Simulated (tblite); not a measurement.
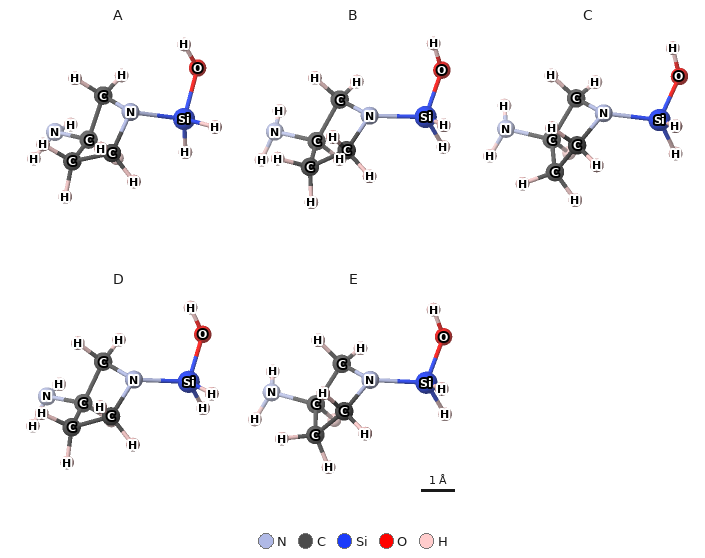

5 geometries from one relaxation of C4H12N2OSi, in shuffled order. A ball-and-stick model, seen from a free direction.

All numbers below come from GFN2-xTB geometry optimisation, gas phase in tblite 0.8.0. 

### Order the frames from highest to lowest energy.

A, D, B, E, C. They are steps 0, 17, 43, 82, 130, at +24.6 kcal/mol, +3.99 kcal/mol, +0.88 kcal/mol, +0.39 kcal/mol relative to the last. An H atom moves most after the best rigid fit: 1.43 Å. Largest moves by element: H 1.43 Å, N 0.78 Å, C 0.57 Å, O 0.49 Å, Si 0.31 Å. Near-neighbour distances that change, for instance: O–Si 1.732 → 1.625 Å, N–Si 1.798 → 1.722 Å, H–O 1.006 → 0.953 Å, H–N 1.052 → 1.015 Å. Among the angles between lasting bonds that change: Si–N–C 104.9° → 121.8°, Si–O–H 109.0° → 120.1°, O–Si–H 110.5° → 99.5°. Among other motions, torsion angles change about C–C by about 60°, C–C by about 55°, C–C by about 35°. The energy falls by 24.6 kcal/mol in 130 geometry steps. The run took 0.81 s on 1 thread of Arm Neoverse V2, with other jobs on the host.
